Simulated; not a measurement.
**Single-point calculation, with input and output: AlIn3Sb4**

AlIn3Sb4 (Cm, 8 atoms in the cell), computed with DFT, r2SCAN, plane waves, PAW, no spin polarisation.

The structure was built on a prototype by a generator; it need not be a known phase. The geometry comes from this level: r2SCAN. Figures and captions count atoms from 1; the log counts them from 0 in places.

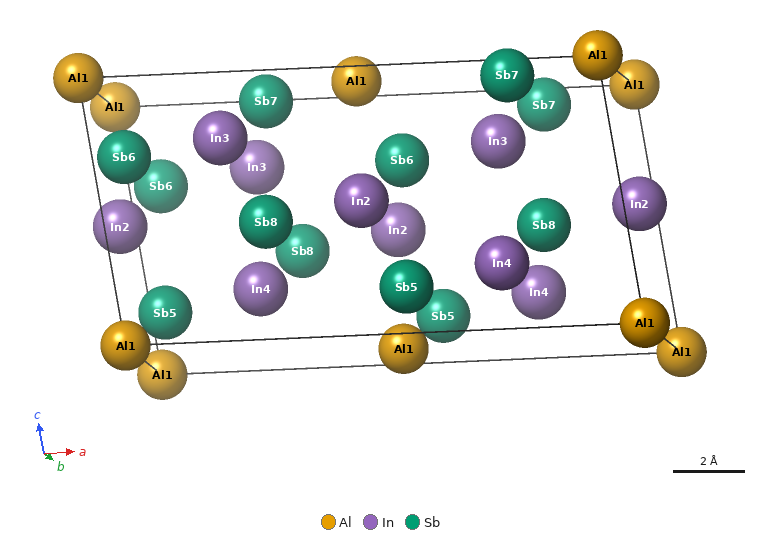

**Figure 1.** The structure (spheres-only view of the cell 2 times as large as that of the calculation, set on its symmetry axes, seen at an oblique angle; atoms are numbered from 1 in the order of the input). An atom can appear more than once, as a periodic image.

### Input file
```yaml
crystal:
  lattice:
    - [7.5692139362, -2.2840223646, 0.0001080776]
    - [7.5692139362, 2.2840223646, 0.0001080776]
    - [-1.3761095872, 0.0, 7.7850353191]
  atoms:
    - { symbol: Al, position: [0.0004916344, 0.0004916344, 0.0002268159] }
    - { symbol: In, position: [0.5002012209, 0.5002012209, 0.4995782184] }
    - { symbol: In, position: [0.2514318398, 0.2514318398, 0.7548284734] }
    - { symbol: In, position: [0.7477571511, 0.7477571511, 0.2451668799] }
    - { symbol: Sb, position: [0.5573419009, 0.5573419009, 0.1731661021] }
    - { symbol: Sb, position: [0.0613663435, 0.0613663435, 0.699735649] }
    - { symbol: Sb, position: [0.821035051, 0.821035051, 0.9405915983] }
    - { symbol: Sb, position: [0.3103748585, 0.3103748585, 0.436706263] }
kpoints:
  mp_grid: { grid: [6, 6, 4] }
  band_path:
    path:
      - [0.0, 0.0, 0.0]
      - [-0.2734746404, 0.2734746404, 0.0]
      - [-0.7265253596, -0.2734746404, 0.0]
      - [-0.5, -0.5, 0.0]
      - [-0.5, -0.5, 0.5]
      - [-0.7343491013, -0.2656508987, 0.5]
      - [-0.2656508987, 0.2656508987, 0.5]
      - [0.0, 0.0, 0.5]
      - [-0.5, 0.0, 0.5]
    npoints: 1
hamiltonian:
  xc: r2scan
scf:
  occupations: { method: fermi_dirac, width: 0.02 }
  n_extra_bands: 6
output:
  forces: true
  stress: true
  eigenvalues: true
```

Machine: 4 threads of Intel Xeon (Granite Rapids), 32 GiB of memory available, shared host.

Run as:
```bash
dft run input.yaml --threads 4 --pin off --max-ram 6451MiB --backend cpu --events-out ev --progress --plain --runs-dir out
```

### Output
```
scf.n_extra_bands = 6 over 51 filled bands (N_el = 102.0): the run solves 57 bands
Engine: dft, x86_64-unknown-linux-gnu
Pseudopotentials: kind: paw
Pseudopotential: Al, paw, valence charge 3, recommended cutoff 500 eV (meta_gga), Al.paw
Pseudopotential: In, paw, valence charge 13, recommended cutoff 500 eV (meta_gga), In.paw
Pseudopotential: Sb, paw, valence charge 15, recommended cutoff 500 eV (meta_gga), Sb.paw
Functional definition: r2SCAN
  parameter k0 = 0.174
  parameter k1 = 0.065
  parameter a1 = 4.9479
  exchange = r2scan_x(k0 = k0, k1 = k1, a1 = a1)
  correlation = r2scan_c
Crystal: 8 atoms, lattice volume = 269.180 Å³
Basis set: ecut = 500 eV, 6795 PW (Γ), exchange–correlation on 240×240×240 points (64 copies of the dense FFT grid, shifted against one another)
Bands: 57, of which v1, the nominal top of the filled ones, is band 51 counted from 1 (50 counted from 0)
Symmetry: 2 space group operations
Space group: Cm (ITA 8), of the structure as read, at distance tolerance 6.5e-5 Å
k-points: 47 of 144 (time reversal used)
Non-local potential: Al, projectors of the file, l = 0: 2, l = 1: 2, l = 2: 1
Non-local potential: In, projectors of the file, l = 0: 2, l = 1: 2, l = 2: 2, l = 3: 2
Non-local potential: Sb, projectors of the file, l = 0: 2, l = 1: 2, l = 2: 2, l = 3: 2
PAW form: soft (Blöchl's): semilocal exchange-correlation on the pseudo side does not see the compensation charge
PAW frozen core: Al, regenerated for the run's functional (the file was generated under x = pbe(κ = 0.804, μ = 0.2195149727645171), c = pbe(β = 0.06672455060314922))
PAW frozen core: In, regenerated for the run's functional (the file was generated under x = pbe(κ = 0.804, μ = 0.2195149727645171), c = pbe(β = 0.06672455060314922))
PAW frozen core: Sb, regenerated for the run's functional (the file was generated under x = pbe(κ = 0.804, μ = 0.2195149727645171), c = pbe(β = 0.06672455060314922))
PAW one-centre angular grid: Al, 302 points (default); XC on 160 Gauss nodes
PAW one-centre angular grid: In, 590 points (default); XC on 289 of its mesh's 2783 points in the sphere
PAW one-centre angular grid: Sb, 590 points (default); XC on 160 Gauss nodes
Initial density: superposition of atomic densities (neutral atoms: chi_scale 0, normalization atom), corrected by the library's trained network
Initial wavefunctions: pseudopotential atomic-orbital guess
Functional: x = r2scan, c = r2scan; τ floored in thin density (d = 2e-4 eV/Å³)
SCF iter   1: F=—  HF=-43374.301651 eV  |F-HF|=—  |Δ(HF+E_count)|=         —  Δρ=5.53e-3  dr2=6.40e-2  dr2_τ=2.50e-2  ethr=1.77e-3  ⟨swp⟩=7.5  Hψ=11554  notcnv=0
preconditioner: auto → Resta (q_TF=auto, 2.321 Å⁻¹)  ε∞=3.1  [insulator: Δε(μ)=0.411 eV  Ē_g=12.215 eV  σ=0.020 eV  W_gap=1.00  n_scr=58 (ndim 8)  ℏωp=17.8 eV  f_vac=0.090  D(μ)=0.00/eV (n_scr^D=0)  ε∞_Penn≈3.1]
SCF iter   2: F=—  HF=-43374.332146 eV  |F-HF|=—  |Δ(HF+E_count)|=   3.05e-2  Δρ=2.36e-3  dr2=1.16e-2  dr2_τ=2.16e-4  ethr=6.27e-5  ⟨swp⟩=3.0  Hψ=5078  notcnv=0  defer=67
SCF iter   3: F=—  HF=-43374.331778 eV  |F-HF|=—  |Δ(HF+E_count)|=   3.68e-4  Δρ=6.96e-4  dr2=1.24e-3  dr2_τ=2.31e-5  ethr=1.14e-5  ⟨swp⟩=2.0  Hψ=3342  notcnv=0  defer=67
SCF iter   4: F=—  HF=-43374.331910 eV  |F-HF|=—  |Δ(HF+E_count)|=   1.32e-4  Δρ=1.15e-4  dr2=6.49e-5  dr2_τ=3.13e-6  ethr=1.21e-6  ⟨swp⟩=2.0  Hψ=3347  notcnv=0  defer=67
SCF iter   5: F=—  HF=-43374.331920 eV  |F-HF|=—  |Δ(HF+E_count)|=   1.07e-5  Δρ=4.26e-5  dr2=7.67e-6  dr2_τ=2.73e-7  ethr=6.37e-8  ⟨swp⟩=2.0  Hψ=5012  notcnv=0  defer=67
SCF iter   6: F=—  HF=-43374.331923 eV  |F-HF|=—  |Δ(HF+E_count)|=   2.67e-6  Δρ=9.51e-6  dr2=3.83e-7  dr2_τ=1.10e-8  ethr=7.51e-9  ⟨swp⟩=2.0  Hψ=4069  notcnv=0  defer=67
SCF iter   7: F=-43374.331923 eV  HF=-43374.331923 eV  |F-HF|=1.45e-9  |Δ(HF+E_count)|=   1.57e-7  Δρ=3.07e-6  dr2=3.34e-8  dr2_τ=8.01e-10  ethr=9.80e-11  ⟨swp⟩=11.4  Hψ=12247  notcnv=0
SCF 1 converged in 7 iterations: F = -43374.331923 eV  dr2 = 3.34e-8
  greatest PAW one-centre occupation: 0.993 electrons in one spin orbital (limit 2), on the Sb atom at site 6 (counted from 0), in its partial waves of l = 2
```

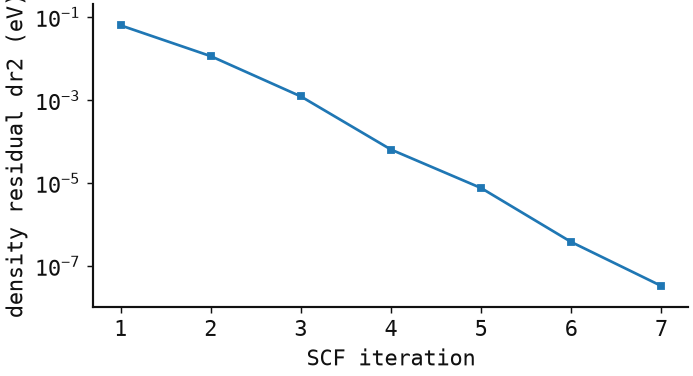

**Figure 2.** Convergence of the self-consistent field: density residual dr2 against the SCF iteration. The residual falls at every step.

```
NSCF: frozen V_eff on 9 k-points
SCF converged after 7 iterations
Free energy (F): -43374.331923 eV
Harris-Foulkes:  -43374.331923 eV  (|F-HF|=1.45e-9)
Internal energy: -43374.331923 eV  (E = F + TS)
E sigma→0 (E₀):  -43374.331923 eV
Entropy (-TS):   -0.000000 eV (-0.000 meV/atom)
Fermi energy:    6.866845 eV
--- Per-component energies (eV) ---
  E_band       = -1085.580477
  E_kinetic    = 1575.794761
  E_local      = -11886.410197  (includes V_loc(G=0)·N_el)
  E_nonlocal   = 2568.439062
  E_hartree    = 5172.322901
  E_xc         = -1146.019882
  E_vxc        = -758.287862  (∫ρ·V_xc dr)
  E_paw        = -31440.413067  (= ΣΔE_a)
  E_vpaw       = -2980.820802  (= ΣTr[D̂ρ^β])
  E_aug_tail   = 0.000020  (compensation charges beyond the density's cutoff)
  E_vtau       = 51.057284  (kinetic-family band-sum trace: ∫τ·v_τ [+ j·A + Jᵃ·Aᵃ] dr)
  E_ewald      = -8222.906198
  E_core_change = 4.860677  (= ΣΔE_core)
  E_smearing   = -0.000000  (= −TS)
  E_closure    = 0.000000  (closes the sum)
  Σ components = -43374.331923   (vs F -43374.331923, Δ=0.00e0)
--- Forces (eV/Å), atoms counted from 1 ---
  atom   1  Al     0.00080414     0.00000000     0.00055636
  atom   2  In     0.00019452     0.00000000     0.00005004
  atom   3  In    -0.00004647    -0.00000000     0.00001558
  atom   4  In    -0.00025601     0.00000000    -0.00028823
  atom   5  Sb    -0.00046428    -0.00000000    -0.00061148
  atom   6  Sb     0.00011279    -0.00000000     0.00007578
  atom   7  Sb    -0.00046834    -0.00000000     0.00018010
  atom   8  Sb     0.00012418    -0.00000000     0.00002717
  max |Σ_I F_I| component: 5.32e-6 eV/Å
--- Stress (GPa, compression-positive) ---
       -0.003596      -0.000000      -0.000160
       -0.000000      -0.003694       0.000000
       -0.000164       0.000000      -0.003721
  P = ⅓ Tr σ = -0.0037 GPa (-0.037 kbar)
--- Band table (eV; the first three rows and the last of 47) ---
  k-point 0: bands = ["-22.5880", "-22.5832", "-22.5692", "-22.5588", "-22.5579", "-22.5574", "-22.5568", "-22.5448", "-22.5336", "-22.5294", "-22.5093", "-22.5061", "-22.5061", "-22.4993", "-22.4972", "-22.4885", "-22.4879", "-22.4851", "-22.4729", "-22.4729", "-8.4704", "-8.4499", "-8.4182", "-8.4113", "-8.3963", "-8.3774", "-8.3765", "-8.3625", "-8.3551", "-8.3485", "-8.3465", "-8.3090", "-8.2985", "-8.2971", "-8.2908", "-4.3399", "-2.9553", "-2.7497", "-2.6665", "0.9869", "1.2035", "1.2941", "3.9364", "3.9620", "4.6770", "4.9938", "5.5961", "5.6572", "6.5598", "6.6123", "6.6354", "7.0921", "7.5827", "8.5123", "8.8353", "9.8554", "9.8770"]
  k-point 1: bands = ["-22.5879", "-22.5832", "-22.5692", "-22.5588", "-22.5578", "-22.5575", "-22.5568", "-22.5448", "-22.5336", "-22.5294", "-22.5093", "-22.5061", "-22.5061", "-22.4993", "-22.4972", "-22.4884", "-22.4880", "-22.4851", "-22.4729", "-22.4729", "-8.4689", "-8.4487", "-8.4186", "-8.4112", "-8.3957", "-8.3772", "-8.3731", "-8.3649", "-8.3578", "-8.3483", "-8.3469", "-8.3077", "-8.2989", "-8.2986", "-8.2916", "-4.2074", "-3.2649", "-2.8665", "-2.4798", "1.0165", "1.0608", "2.1340", "3.4225", "4.6364", "4.7419", "4.7889", "5.1544", "5.1604", "5.5207", "6.2985", "6.3112", "8.1634", "8.4051", "8.6432", "8.9082", "9.7009", "10.0809"]
  k-point 2: bands = ["-22.5879", "-22.5832", "-22.5692", "-22.5588", "-22.5578", "-22.5575", "-22.5568", "-22.5448", "-22.5336", "-22.5294", "-22.5092", "-22.5061", "-22.5060", "-22.4993", "-22.4972", "-22.4883", "-22.4881", "-22.4851", "-22.4729", "-22.4729", "-8.4676", "-8.4469", "-8.4194", "-8.4111", "-8.3959", "-8.3745", "-8.3693", "-8.3652", "-8.3648", "-8.3482", "-8.3473", "-8.3057", "-8.3008", "-8.2993", "-8.2924", "-3.8625", "-3.7878", "-2.6810", "-2.6015", "1.0847", "1.1688", "3.3119", "3.5563", "3.6634", "3.7152", "4.8499", "5.2660", "5.5634", "5.6388", "5.6869", "5.7575", "8.4882", "8.8533", "8.8974", "9.0029", "9.6409", "9.7388"]
  k-point 46: bands = ["-22.5879", "-22.5832", "-22.5692", "-22.5588", "-22.5578", "-22.5575", "-22.5568", "-22.5448", "-22.5336", "-22.5294", "-22.5092", "-22.5061", "-22.5060", "-22.4993", "-22.4972", "-22.4883", "-22.4881", "-22.4851", "-22.4729", "-22.4729", "-8.4699", "-8.4438", "-8.4160", "-8.4107", "-8.4054", "-8.3719", "-8.3663", "-8.3643", "-8.3641", "-8.3507", "-8.3482", "-8.3056", "-8.3004", "-8.2991", "-8.2922", "-3.5227", "-3.4879", "-3.1672", "-3.1417", "1.9136", "2.1500", "2.3952", "2.5968", "4.4823", "4.6781", "4.6806", "4.8883", "4.9401", "5.0462", "5.8979", "6.1186", "8.3115", "8.5687", "8.6850", "8.8050", "9.5686", "9.6664"]
```

### Summary

| quantity | value |
| --- | --- |
| outcome | converged |
| space group (tolerance 0.01 Å) | Cm (8) |
| electrons treated | 102 |
| free energy | −43374.3319 eV |
| Fermi energy | 6.867 eV |
| band gap | 0.46 eV |
| pressure | 0.00 GPa |
| largest force (length of the vector) | 0.001 eV/Å |
| wall time | 20 s (CPU time 79 s) |
| peak memory | 1.8 GiB |
